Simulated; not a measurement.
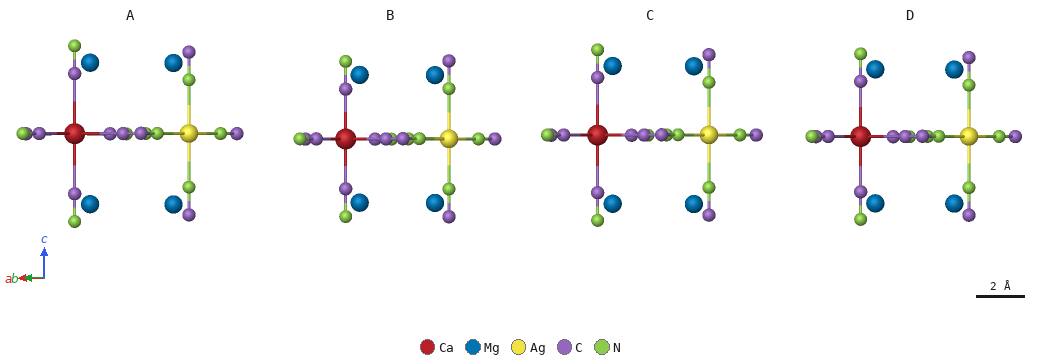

4 geometries from one relaxation of solid CaMg2AgC6N6 (a generated structure, set up in Fm-3m) (coarse preliminary run), in shuffled order. A ball-and-stick model of the atoms within 5.0 Å of the atom that moves most (axes of the conventional cell (4 times the calculation's cell) (origin shifted)), seen from a free direction. Lengths and directions refer to the drawn axes.

The calculation used DFT PBE, scalar-relativistic, plane waves, PAW. (plane-wave cutoff 420 eV; k-point mesh 4 × 4 × 4; occupations gaussian; smearing width 0.1 eV; collinear spin; cell and atoms relaxed; force threshold 0.04 eV/Å; at most 70 steps)

Q: Put them in the order of the run, from the start to the converged end.

A: B, D, C, A. They are steps 0, 1, 2, 9, at +323 meV per atom, +78.0 meV per atom, +39.4 meV per atom relative to the last. The energy falls by 323 meV per atom in 6 accepted moves (9 points after the start). Largest force component: 3.9 eV/Å at the start, 0.018 eV/Å at the end. Pressure: 13.56 GPa at the start and 0.12 GPa at the end. The line search rejected the trial step at point 7 of the run, counted from 0. At 2 points the geometry stayed and the basis and grid were re-selected for the new cell (energy shift of 30.6 meV per atom at most each time). The largest moves relative to the cell, 0.21 Å, are those of C atoms. Largest moves by element: C 0.21 Å, N 0.08 Å. Mg and Ca and Ag stay in place. The volume changes by +35.7 %, with a = b = c 10.792 → 11.947 Å (+10.7 %). Near-neighbour distances that change, for instance: C–Ca 2.106 → 2.537 Å, Ag–N 2.120 → 2.265 Å. The space group stays Fm-3m (No. 225). Cost: 5.1 min on 1 thread of Arm Neoverse V2 (shared host), peak memory 0.96 GiB.
